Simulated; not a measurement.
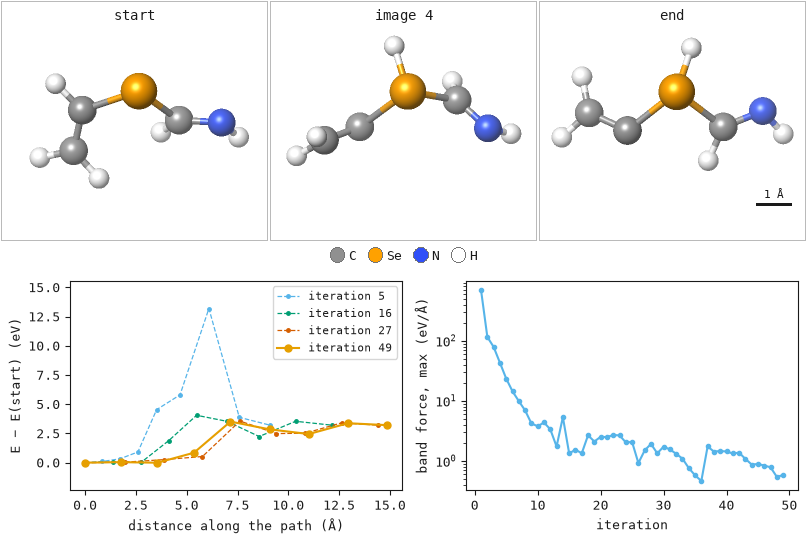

NEB run on C₃H₅NSe. Images are numbered from 0 (start) to 8 (end). The plot follows the band through its iterations. Style: ball-and-stick. Shown at a tilt.

Theory: RKS PBE0-D4/def2-SVP. Settings: 7 movable images; climbing image; force threshold 0.03 eV/Å; iteration limit 49; starting path through a guess of the saddle point.

Question: How did the profile develop, and is the result final?

Answer: The result isn't final. The band hadn't converged when the run stopped after 49 iterations. The largest component of the band force went from 690 to 0.58 eV/Å. The barrier read from it is provisional, though the highest image hardly moved in the last two iterations. The largest force component is 0.02 eV/Å at the start and 0.38 eV/Å at the end; an end with forces this large is no minimum, and the barrier measured from it can be far off. The first iteration put the highest image at 182.64 eV. Relative to the start the highest point is image 4 at +3.51 eV and the end lies at +3.21 eV, but the profile dips to +2.45 eV at image 6 on the way, so there may be more than one step; on an unconverged band the side maxima are provisional.

Time and hardware: the PBE0-D4/def2-SVP path search behind this (10 atoms in its input) lasted 15 min of wall time on 2 threads of Intel Xeon Platinum 8488C (Sapphire Rapids), with a peak memory of 0.33 GiB. Command: `dft run input.yaml --threads 2 --pin off --max-ram 3072MiB --backend cpu --events-out ev --progress --plain --runs-dir out`. The host was shared, and the program was a development build.
